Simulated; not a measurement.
# A defect in a wire: Fe wire along [100], 3 atoms a period, O in place of one Fe

Wanted: the relaxed defect and the transmission past it, beside the channels of the perfect wire.

Method: DFT PBE, plane waves, PAW; relaxation of a wire's period, in the first sound run; inputs show where later runs differ.

### Step 1. The structure

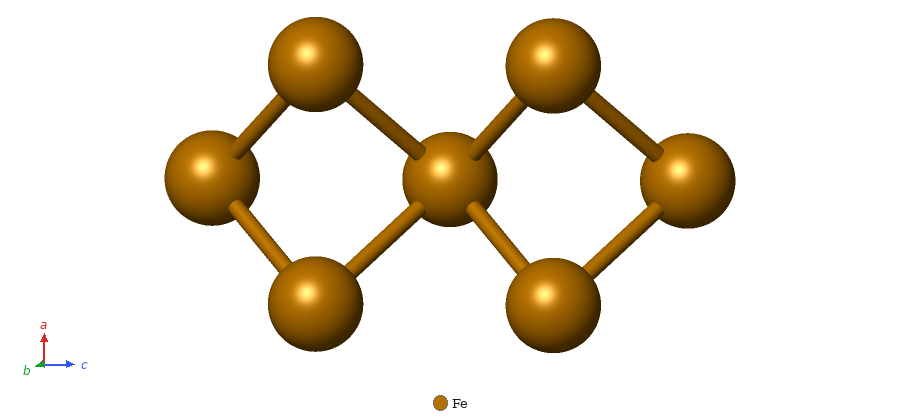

The cell as given, from the side, with the c axis across the page (iron orange). 1×1×2 cells are drawn. Some periodic images of atoms are drawn too.

The cell holds 3 atoms: 3 Fe. Its edges and angles: a = 9.630 Å, b = 8.215 Å, c = 2.830 Å, α = 90.0°, β = 90.0°, γ = 90.0°. Vacuum lies along a and b. The structure's axis is c.

### Step 2. The relaxed wire

Band widths follow the bond lengths, so the wire is relaxed first. The atoms and the third cell vector are free; the box across stays fixed as vacuum. Moments are seeded so that a magnetic state can form if it lies lower. A Fermi-Dirac smearing is set since the result may be a metal. The pressure printed is a third of the stress's trace over the whole box, vacuum included; only the stress along the axis is relaxed.

The input, input.yaml:

```yaml
crystal:
  lattice:
    - [9.63, 0.0, 0.0]
    - [0.0, 8.215, 0.0]
    - [0.0, 0.0, 2.83]
  atoms:
    - { symbol: Fe, position: [0.5, 0.413877054, 0.0], spin: 2.4 }
    - { symbol: Fe, position: [0.353063344, 0.586122946, 0.5], spin: 2.4 }
    - { symbol: Fe, position: [0.646936656, 0.586122946, 0.5], spin: 2.4 }
magnetization:
  spin_polarized: true
kpoints:
  mp_grid: { grid: [1, 1, 29] }
scf:
  occupations: { method: fermi_dirac, width: 0.05 }
hamiltonian:
  xc: pbe
relax:
  cell: { fix: [a, b, alpha, beta, gamma] }
  max_steps: 60
```

On the command line:

```sh
dft run input.yaml --threads 8 --pin off --max-ram 16384MiB --backend cpu --events-out ev --progress --plain --runs-dir out
```

Numbers of over 12 decimals in the logs are rounded to 6 here.

Output:

```text
Engine: dft, aarch64-unknown-linux-gnu
Pseudopotentials: kind: paw
Pseudopotential: Fe, paw, valence charge 16, recommended cutoff 420 eV (normal), Fe.paw
Functional definition: PBE
  parameter kappa = 0.804
  parameter beta = 0.066725
  exchange = pbe_x(kappa = kappa, mu = beta*pi^2/3)
  correlation = pbe_c(beta = beta)
Crystal: 3 atoms, lattice volume = 223.883 Å³
Basis set: ecut = 420 eV, 4411 PW (Γ), exchange–correlation on 144×120×40 points (8 copies of the dense FFT grid, shifted against one another)
Bands: 34, of which v1, the nominal top of the filled ones, is band 24 counted from 1 (23 counted from 0)
Symmetry: 4 space group operations
Space group: Pmm2 (ITA 25), of the structure as read, at distance tolerance 6.1e-5 Å
Magnetic group: BNS 25.57 (UNI 155), of the structure as read, at distance tolerance 6.1e-5 Å
k-points: 15 of 29
Non-local potential: Fe, projectors of the file, l = 0: 3, l = 1: 2, l = 2: 3, l = 3: 1
PAW form: soft (Blöchl's): semilocal exchange-correlation on the pseudo side does not see the compensation charge
PAW one-centre angular grid: Fe, 590 points (default); XC on 64 Gauss nodes
Initial density: superposition of atomic densities (neutral atoms: chi_scale 0, normalization atom)
Starting moments: Σ|m| = 7.2 μB on 3 of 3 sites
Initial wavefunctions: pseudopotential atomic-orbital guess
Functional: x = pbe(κ = 0.804, μ = 0.219515), c = pbe(β = 0.066725)
SCF iter   1: F=—  HF=-13432.890742 eV  |F-HF|=—  |Δ(HF+E_count)|=         —  Δρ=3.97e-2 (↑3.97e-2 ↓2.63e-2)  dr2=8.16e0  dr2_m=1.76e0  M=8.486 μB ∫|m|=8.557 μB  β_m=0.30  ethr=3.10e-3  ⟨swp⟩=8.1  Hψ=4709  notcnv=0
Mixer restart at iter 1: flushing history
preconditioner: auto → LDOS  [metal: Δε(μ)=0.016 eV  Ē_g=4.160 eV  σ=0.050 eV  W_gap=0.08  n_scr=30 (ndim 8)  ℏωp=12.2 eV  f_vac=0.610  D(μ)=10.48/eV (n_scr^D=92)]
spin=Collinear: LDOS preconditioning applied to the charge; magnetization (m = ρ↑ − ρ↓) channel mixes plain (no charge-response kernel on spin).
SCF iter   2: F=—  HF=-13433.195163 eV  |F-HF|=—  |Δ(HF+E_count)|=   3.04e-1  Δρ=2.95e-2 (↑2.95e-2 ↓2.36e-2)  dr2=2.30e0  dr2_m=1.31e0  M=8.930 μB ∫|m|=9.030 μB  β_m=0.55  ethr=3.10e-3  ⟨swp⟩=2.7  Hψ=1952  notcnv=0  defer=28
SCF iter   3: F=—  HF=-13434.903036 eV  |F-HF|=—  |Δ(HF+E_count)|=    1.71e0  Δρ=1.20e-2 (↑8.57e-3 ↓1.20e-2)  dr2=4.91e-2  dr2_m=2.04e-1  M=9.578 μB ∫|m|=9.793 μB  β_m=0.72  ethr=3.10e-3  ⟨swp⟩=3.1  Hψ=1870  notcnv=0  defer=28
SCF iter   4: F=—  HF=-13435.131947 eV  |F-HF|=—  |Δ(HF+E_count)|=         —  Δρ=4.88e-3 (↑4.88e-3 ↓2.72e-3)  dr2=3.91e-2  dr2_m=1.67e-2  M=9.753 μB ∫|m|=10.061 μB  β_m=0.72  ethr=1.02e-4  ⟨swp⟩=3.2  Hψ=2236  notcnv=0  defer=29
SCF iter   5: F=—  HF=-13435.139707 eV  |F-HF|=—  |Δ(HF+E_count)|=   7.76e-3  Δρ=2.12e-3 (↑1.81e-3 ↓2.12e-3)  dr2=2.15e-2  dr2_m=1.01e-3  M=9.780 μB ∫|m|=10.119 μB  β_m=0.65  ethr=8.16e-5  ⟨swp⟩=2.4  Hψ=1976  notcnv=0  defer=31
SCF iter   6: F=—  HF=-13435.140965 eV  |F-HF|=—  |Δ(HF+E_count)|=   1.26e-3  Δρ=8.19e-4 (↑4.47e-4 ↓8.19e-4)  dr2=7.01e-4  dr2_m=4.78e-4  M=9.786 μB ∫|m|=10.126 μB  β_m=0.80  ethr=4.48e-5  ⟨swp⟩=2.0  Hψ=1663  notcnv=0  defer=31
SCF iter   7: F=—  HF=-13435.142865 eV  |F-HF|=—  |Δ(HF+E_count)|=   1.90e-3  Δρ=4.79e-4 (↑1.15e-4 ↓4.79e-4)  dr2=3.33e-4  dr2_m=1.26e-4  M=9.798 μB ∫|m|=10.145 μB  β_m=0.89  ethr=1.46e-6  ⟨swp⟩=2.1  Hψ=1961  notcnv=0  defer=31
SCF iter   8: F=—  HF=-13435.143232 eV  |F-HF|=—  |Δ(HF+E_count)|=   3.67e-4  Δρ=2.27e-4 (↑1.68e-4 ↓2.27e-4)  dr2=1.54e-4  dr2_m=2.09e-5  M=9.803 μB ∫|m|=10.152 μB  β_m=0.90  ethr=6.93e-7  ⟨swp⟩=2.2  Hψ=1878  notcnv=0  defer=31
SCF iter   9: F=—  HF=-13435.143262 eV  |F-HF|=—  |Δ(HF+E_count)|=   3.02e-5  Δρ=9.81e-5 (↑8.33e-5 ↓9.81e-5)  dr2=2.74e-5  dr2_m=7.02e-6  M=9.805 μB ∫|m|=10.155 μB  β_m=0.80  ethr=3.21e-7  ⟨swp⟩=2.0  Hψ=1845  notcnv=0  defer=31
SCF iter  10: F=—  HF=-13435.143271 eV  |F-HF|=—  |Δ(HF+E_count)|=   9.57e-6  Δρ=4.00e-5 (↑3.22e-5 ↓4.00e-5)  dr2=2.97e-6  dr2_m=1.54e-6  M=9.805 μB ∫|m|=10.155 μB  β_m=0.90  ethr=5.71e-8  ⟨swp⟩=2.0  Hψ=1624  notcnv=0  defer=30
SCF iter  11: F=—  HF=-13435.143274 eV  |F-HF|=—  |Δ(HF+E_count)|=   2.09e-6  Δρ=1.25e-5 (↑7.74e-6 ↓1.25e-5)  dr2=3.34e-7  dr2_m=1.01e-7  M=9.805 μB ∫|m|=10.155 μB  β_m=0.95  ethr=6.20e-9  ⟨swp⟩=2.2  Hψ=1717  notcnv=0  defer=30
SCF iter  12: F=—  HF=-13435.143274 eV  |F-HF|=—  |Δ(HF+E_count)|=   2.52e-7  Δρ=6.14e-6 (↑2.41e-6 ↓6.14e-6)  dr2=8.46e-8  dr2_m=2.25e-8  M=9.805 μB ∫|m|=10.154 μB  β_m=0.98  ethr=6.95e-10  ⟨swp⟩=2.0  Hψ=1663  notcnv=0  defer=30
SCF iter  13: F=-13435.143274 eV  HF=-13435.143274 eV  |F-HF|=2.99e-8  |Δ(HF+E_count)|=   5.65e-8  Δρ=3.68e-6 (↑1.42e-6 ↓3.68e-6)  dr2=5.26e-8  dr2_m=8.35e-9  M=9.805 μB ∫|m|=10.154 μB  ethr=1.76e-10  ⟨swp⟩=1.6  Hψ=3296  notcnv=0
SCF 1 converged in 13 iterations: F = -13435.143274 eV  dr2 = 5.26e-8
  greatest PAW one-centre occupation: 1.004 electrons in one spin orbital (limit 2), on the Fe atom at site 1 (counted from 0), in its partial waves of l = 1
relax step   1: F+E_penalty+E_count = -13435.14327386 eV  Δ(F+E_penalty+E_count) = +0.000e0 eV  max|allowed force component| = 1.551e0 eV/Å  Δτ_max = 0.0000 Å  P = -2.425 GPa  Ω = 223.883 Å³  fix = [a, b, alpha, beta, gamma]  reactions: a -3.047, b -0.951 GPa  (13 SCF iters, dr2 threshold 1.00e-7 eV, accepted)
Crystal: 3 atoms, lattice volume = 218.137 Å³
Basis set: ecut = 420 eV, 4275 PW (Γ), exchange–correlation on 144×120×40 points (8 copies of the dense FFT grid, shifted against one another)
Initial density: handed on by an earlier stage of this run
Starting moments: Σ|m| = 7.2 μB on 3 of 3 sites; this step starts from the density that it was given
Initial wavefunctions: those handed on with the density
iter 1 solved again at ethr=8.56e-4 eV; its pass at ethr=3.10e-3 eV (dr2=4.11e-1 eV) is discarded
SCF iter   1: F=—  HF=-13435.318098 eV  |F-HF|=—  |Δ(HF+E_count)|=         —  Δρ=2.05e-2 (↑1.65e-2 ↓2.05e-2)  dr2=4.17e-1  dr2_m=6.05e-1  M=9.632 μB ∫|m|=9.934 μB  β_m=0.30  ethr=8.56e-4  ⟨swp⟩=1.1  Hψ=5485  notcnv=0
preconditioner: auto → LDOS  [metal: Δε(μ)=0.015 eV  Ē_g=4.703 eV  σ=0.050 eV  W_gap=0.07  n_scr=30 (ndim 8)  ℏωp=12.3 eV  f_vac=0.654  D(μ)=3.12/eV (n_scr^D=16)]
spin=Collinear: LDOS preconditioning applied to the charge; magnetization (m = ρ↑ − ρ↓) channel mixes plain (no charge-response kernel on spin).
SCF iter   2: F=—  HF=-13435.457379 eV  |F-HF|=—  |Δ(HF+E_count)|=   1.39e-1  Δρ=1.48e-2 (↑1.11e-2 ↓1.48e-2)  dr2=8.25e-2  dr2_m=3.07e-1  M=9.641 μB ∫|m|=9.939 μB  β_m=0.54  ethr=8.56e-4  ⟨swp⟩=2.4  Hψ=1609  notcnv=0
[...]
relax step   5: F+E_penalty+E_count = -13435.85539039 eV  Δ(F+E_penalty+E_count) = -4.838e-2 eV  max|allowed force component| = 1.481e-1 eV/Å  Δτ_max = 0.0518 Å  P = -0.044 GPa  Ω = 207.520 Å³  energy of the carried Pulay correction = +1.562e-3 eV  fix = [a, b, alpha, beta, gamma]  reactions: a +0.333, b +0.147 GPa  (9 SCF iters, dr2 threshold 3.00e-7 eV, accepted)
[...]
relax step   6: F+E_penalty+E_count = -13435.86629432 eV  Δ(F+E_penalty+E_count) = -1.090e-2 eV  max|allowed force component| = 1.275e-1 eV/Å  Δτ_max = 0.0139 Å  P = +0.150 GPa  Ω = 203.858 Å³  energy of the carried Pulay correction = +1.928e-3 eV  fix = [a, b, alpha, beta, gamma]  reactions: a +0.301, b +0.224 GPa  (8 SCF iters, dr2 threshold 3.00e-7 eV, accepted)
[...]
relax step   7: F+E_penalty+E_count = -13435.86866136 eV  Δ(F+E_penalty+E_count) = -2.367e-3 eV  max|allowed force component| = 1.216e-2 eV/Å  Δτ_max = 0.0109 Å  P = +0.062 GPa  Ω = 202.430 Å³  energy of the carried Pulay correction = +2.072e-3 eV  fix = [a, b, alpha, beta, gamma]  reactions: a +0.070, b +0.125 GPa  (7 SCF iters, dr2 threshold 3.00e-7 eV, accepted)
[...]
relax step   8: F+E_penalty+E_count = -13435.86870981 eV  Δ(F+E_penalty+E_count) = -4.845e-5 eV  max|allowed force component| = 1.619e-3 eV/Å  Δτ_max = 0.0025 Å  P = +0.061 GPa  Ω = 202.237 Å³  energy of the carried Pulay correction = +2.092e-3 eV  fix = [a, b, alpha, beta, gamma]  reactions: a +0.077, b +0.110 GPa  (7 SCF iters, dr2 threshold 9.24e-9 eV, accepted)
Basis set: ecut = 420 eV, 3963 PW (Γ), exchange–correlation on 144×120×36 points (8 copies of the dense FFT grid, shifted against one another)
Initial wavefunctions: pseudopotential atomic-orbital guess (no wavefunctions were taken with the density)
iter 1 solved again at ethr=4.46e-6 eV; its pass at ethr=3.10e-3 eV (dr2=2.14e-3 eV) is discarded
SCF iter   1: F=—  HF=-13435.865996 eV  |F-HF|=—  |Δ(HF+E_count)|=         —  Δρ=1.11e-4 (↑9.36e-5 ↓1.11e-4)  dr2=5.30e-5  dr2_m=1.35e-6  M=9.391 μB ∫|m|=9.657 μB  β_m=0.65  ethr=4.46e-6  ⟨swp⟩=2.9  Hψ=6984  notcnv=0
preconditioner: auto → LDOS  [metal: Δε(μ)=0.096 eV  Ē_g=4.839 eV  σ=0.050 eV  W_gap=0.42  n_scr=10 (ndim 8)  ℏωp=12.8 eV  f_vac=0.654  D(μ)=3.53/eV (n_scr^D=20)]
spin=Collinear: LDOS preconditioning applied to the charge; magnetization (m = ρ↑ − ρ↓) channel mixes plain (no charge-response kernel on spin).
SCF iter   2: F=—  HF=-13435.866108 eV  |F-HF|=—  |Δ(HF+E_count)|=   1.12e-4  Δρ=8.07e-5 (↑8.07e-5 ↓4.27e-5)  dr2=2.58e-5  dr2_m=9.88e-7  M=9.390 μB ∫|m|=9.656 μB  β_m=0.60  ethr=1.11e-7  ⟨swp⟩=2.1  Hψ=1473  notcnv=0
SCF iter   3: F=—  HF=-13435.866105 eV  |F-HF|=—  |Δ(HF+E_count)|=   3.76e-6  Δρ=2.48e-5 (↑1.65e-5 ↓2.48e-5)  dr2=1.49e-6  dr2_m=2.34e-7  M=9.389 μB ∫|m|=9.655 μB  β_m=0.61  ethr=5.38e-8  ⟨swp⟩=2.2  Hψ=1278  notcnv=0
SCF iter   4: F=—  HF=-13435.866107 eV  |F-HF|=—  |Δ(HF+E_count)|=   2.26e-6  Δρ=2.03e-5 (↑2.03e-5 ↓7.83e-6)  dr2=8.63e-7  dr2_m=1.86e-7  M=9.389 μB ∫|m|=9.655 μB  β_m=0.62  ethr=3.10e-9  ⟨swp⟩=2.0  Hψ=1619  notcnv=0
SCF iter   5: F=—  HF=-13435.866107 eV  |F-HF|=—  |Δ(HF+E_count)|=   3.95e-7  Δρ=3.97e-6 (↑2.12e-6 ↓3.97e-6)  dr2=6.17e-8  dr2_m=6.15e-9  M=9.389 μB ∫|m|=9.655 μB  β_m=0.60  ethr=1.80e-9  ⟨swp⟩=2.0  Hψ=1497  notcnv=0
SCF iter   6: F=—  HF=-13435.866107 eV  |F-HF|=—  |Δ(HF+E_count)|=   3.46e-8  Δρ=2.39e-6 (↑2.39e-6 ↓1.40e-6)  dr2=6.45e-9  dr2_m=5.01e-9  M=9.389 μB ∫|m|=9.655 μB  β_m=0.74  ethr=1.29e-10  ⟨swp⟩=2.4  Hψ=1662  notcnv=0
SCF iter   7: F=—  HF=-13435.866107 eV  |F-HF|=—  |Δ(HF+E_count)|=   1.52e-8  Δρ=9.53e-7 (↑5.16e-7 ↓9.53e-7)  dr2=2.28e-9  dr2_m=4.59e-10  M=9.389 μB ∫|m|=9.655 μB  β_m=0.72  ethr=1.34e-11  ⟨swp⟩=2.0  Hψ=1590  notcnv=0
SCF iter   8: F=—  HF=-13435.866107 eV  |F-HF|=—  |Δ(HF+E_count)|=   2.48e-9  Δρ=2.10e-7 (↑9.68e-8 ↓2.10e-7)  dr2=1.68e-10  dr2_m=2.34e-11  M=9.389 μB ∫|m|=9.655 μB  β_m=0.73  ethr=4.75e-12  ⟨swp⟩=2.2  Hψ=1411  notcnv=0
SCF iter   9: F=—  HF=-13435.866107 eV  |F-HF|=—  |Δ(HF+E_count)|=  1.82e-10  Δρ=1.18e-7 (↑1.18e-7 ↓1.16e-7)  dr2=4.21e-11  dr2_m=1.34e-11  M=9.389 μB ∫|m|=9.655 μB  β_m=0.78  ethr=1.00e-12  ⟨swp⟩=2.0  Hψ=1301  notcnv=0
SCF iter  10: F=-13435.866107 eV  HF=-13435.866107 eV  |F-HF|=5.46e-12  |Δ(HF+E_count)|=  4.18e-11  Δρ=7.03e-8 (↑3.66e-8 ↓7.03e-8)  dr2=8.06e-12  dr2_m=3.63e-12  M=9.389 μB ∫|m|=9.655 μB  ethr=1.00e-12  ⟨swp⟩=6.0  Hψ=4059  notcnv=0
SCF 9 converged in 10 iterations: F = -13435.866107 eV  dr2 = 8.06e-12
relax step   9: F+E_penalty+E_count = -13435.86610737 eV  Δ(F+E_penalty+E_count) = +2.602e-3 eV  max|allowed force component| = 2.306e-3 eV/Å  Δτ_max = 0.0000 Å  P = +0.067 GPa  Ω = 202.237 Å³  fix = [a, b, alpha, beta, gamma]  reactions: a +0.084, b +0.116 GPa  stress off target by 2.05e-3 GPa on what of the cell is left free  SCF on the basis re-selected at this cell (its energy is not comparable with the rows above)  (10 SCF iters)
basis re-selected at this cell: Δ(F+E_penalty+E_count) = +2.602e-3 eV, ΔP = +0.006 GPa vs the last step (what re-selecting the basis moved, of the pressure what is left beyond the Pulay correction that the steps carried, after the strain that the cell walked since its last selection, with what the two solves' SCF thresholds leave and, on support functions, any second-order correction that the steps lacked; it is no measure of the basis error at this ecutwfc). The dense FFT grid was sized anew with the basis: this SCF ran on 72×60×18 points, the steps before it on 72×60×20, so part of this shift can come from that change (see relax.cell in the input reference). [rest of the remark cut]
SCF converged after 10 iterations
Magnetization: 9.3893 μB (28.6946 up, 19.3054 down)
Absolute magnetization: 9.6565 μB (∫|ρ↑−ρ↓|, with the PAW one-centre terms)
Spin contamination: 0.1140 ħ² per cell (⟨S²⟩ above its minimum at these occupations)
Per-site moments (μB) at R_I (Å): [(2.821830, 0.982892), (2.813428, 0.937557), (2.813428, 0.937557)]
Free energy (F): -13435.866107 eV
Harris-Foulkes:  -13435.866107 eV  (|F-HF|=5.46e-12)
Internal energy: -13435.836537 eV  (E = F + TS)
E sigma→0 (E₀):  -13435.851322 eV
Entropy (-TS):   -0.029570 eV (-9.857 meV/atom)
Fermi energy:    0.085686 eV
--- Per-component energies (eV) ---
  E_band       = -1523.844632
  E_kinetic    = 1043.726711
  E_local      = -21917.800635  (includes V_loc(G=0)·N_el)
  E_nonlocal   = 676.373944
  E_hartree    = 10019.052515
  E_xc         = -344.626347
  E_vxc        = -442.947001  (∫ρ·V_xc dr)
  E_paw        = -4113.397734  (= ΣΔE_a)
  E_vpaw       = -921.304977  (= ΣTr[D̂ρ^β])
  E_aug_tail   = 0.002508  (compensation charges beyond the density's cutoff)
  E_ewald      = 1200.832501
  E_smearing   = -0.029570  (= −TS)
  E_closure    = -0.000000  (closes the sum)
  Σ components = -13435.866107   (vs F -13435.866107, Δ=0.00e0)
--- Forces (eV/Å), atoms counted from 1 ---
  atom   1  Fe     0.00000000    -0.00073146     0.00000000
  atom   2  Fe    -0.00230627     0.00036059     0.00000000
  atom   3  Fe     0.00230627     0.00036059     0.00000000
  max |Σ_I F_I| component: 1.03e-5 eV/Å
--- Stress (GPa, compression-positive) ---
        0.083542       0.000000       0.000000
        0.000000       0.115768       0.000000
        0.000000       0.000000       0.002047
  P = ⅓ Tr σ = 0.0671 GPa (0.671 kbar)
--- Relaxed structure (8 steps of the walk, 7 accepted, 1 SCFs on fresh bases) ---
  F+E_penalty+E_count = -13435.86610737 eV   max|allowed force component| = 2.306e-3 eV/Å   (the final SCF, on the basis selected at the relaxed cell)
  cell:  # Å, volume = 202.2372 Å³
    - [9.63, 0.0, 0.0]
    - [0.0, 8.215, 0.0]
    - [0.0, 0.0, 2.556390]
  atoms:
    - { symbol: Fe, position: [0.5, 0.394075, 0.0] }
    - { symbol: Fe, position: [0.381990, 0.596024, 0.5] }
    - { symbol: Fe, position: [0.618010, 0.596024, 0.5] }
```

Wall time 28 s (8 threads of Arm Neoverse V2, shared host); peak memory 0.73 GiB; 3.5 min of CPU time.

Step by step:

```tsv
step	energy less that of the first step (eV)	largest force component (eV/Å)	pressure (GPa)	volume (Å³)
1	0.0000	1.5509	-2.42	223.88
2	-0.5494	0.8651	-1.17	218.14
3	-0.5159	1.8948	0.74	213.22
4	-0.6637	0.3819	-0.56	212.90
5	-0.7121	0.1481	-0.04	207.52
6	-0.7230	0.1275	0.15	203.86
7	-0.7254	0.0122	0.06	202.43
8	-0.7254	0.0016	0.06	202.24
9*	-0.7228	0.0023	0.07	202.24
```

Relaxation steps marked * repeat the geometry before them on a plane-wave basis chosen anew for their cell, so energy and pressure can jump there. Relaxation step 3 was tried and not accepted.

The run keeps the 4 symmetry operations that it works with, so distortions that break them were not tested.

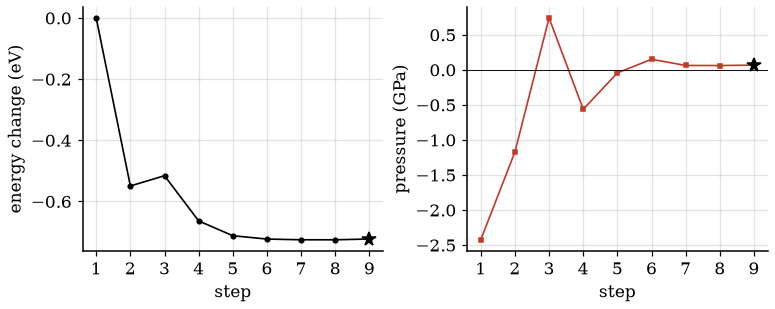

Energy and pressure along the relaxation. Stars mark steps on a basis chosen anew.

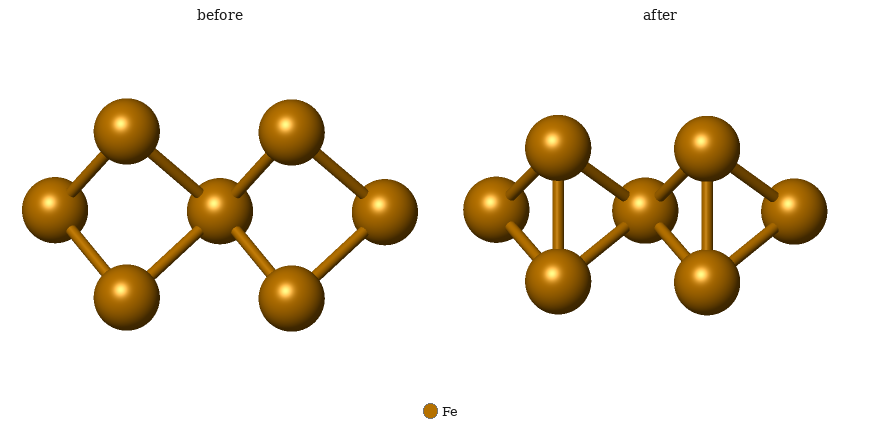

Before and after, at one scale.

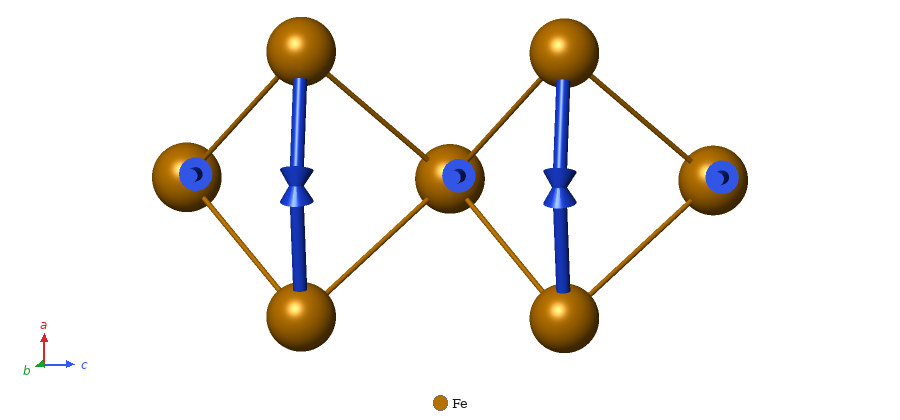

Displacements in the relaxation, exaggerated, measured against the changing cell; the longest in the cell stands for 0.29 Å. 1×1×2 cells are drawn. Some periodic images of atoms are drawn too.

```tsv
cell as run	before	after	change
c (Å)	2.830	2.556	-9.7 %
```

The atoms that moved most (Å, along periodic axes as changes of fractional coordinates times the final cell, across vacuum about the mean position):

```tsv
atom	dx	dy	dz	length
Fe2	0.279	0.081	0.000	0.290
Fe3	-0.279	0.081	0.000	0.290
Fe1	0.000	-0.163	0.000	0.163
```

Final coordinates:

```cif
data_structure
_symmetry_space_group_name_H-M 'P 1'
_symmetry_Int_Tables_number 1
_cell_length_a 9.6300
_cell_length_b 8.2150
_cell_length_c 2.5564
_cell_angle_alpha 90.000
_cell_angle_beta 90.000
_cell_angle_gamma 90.000
_cell_volume 202.24
loop_
_atom_site_label
_atom_site_type_symbol
_atom_site_fract_x
_atom_site_fract_y
_atom_site_fract_z
_atom_site_occupancy
Fe1 Fe 0.50000 0.39407 0.00000 1
Fe2 Fe 0.38199 0.59602 0.50000 1
Fe3 Fe 0.61801 0.59602 0.50000 1
```

This step gave:

- energy at zero smearing: -13435.8513 eV
- total moment: 9.389 μB
- absolute moment: 9.656 μB
- cell length along the wire: 2.556 Å

Site moment by atom:

```tsv
atom	site moment (μB)
Fe1	2.82
Fe2	2.81
Fe3	2.81
```

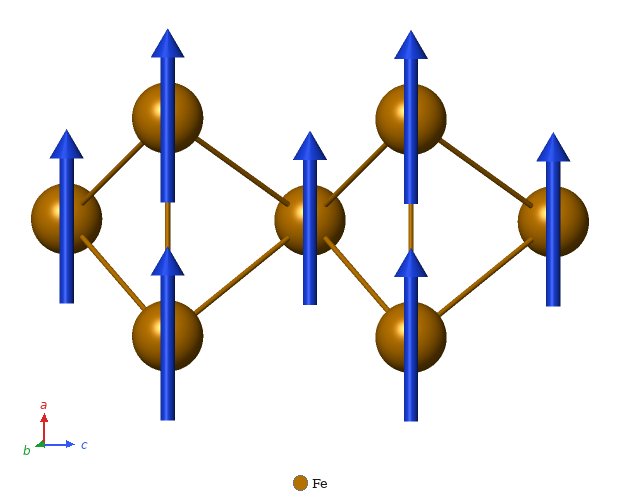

Site moment as arrows, the longest 2.82 μB. Up and down stand for the sign. Arrows give size and sign along the axis of quantisation, drawn up and down the page. 1×1×2 cells are drawn. Some periodic images of atoms are drawn too.

The cell's length comes to 2.556 Å with an absolute moment of 9.66 μB a cell.

(Continued in part 2 of 4.)

[Logs are printed without paths, hosts, clocks, repeated set-up lines and the standing remarks that a program may print on its own settings, such as how far it seeks lower states.]

[Hosts, paths, dates, database ids (printed as entryN), source tags and the programs' standing remarks are cut or masked in the printed files.]
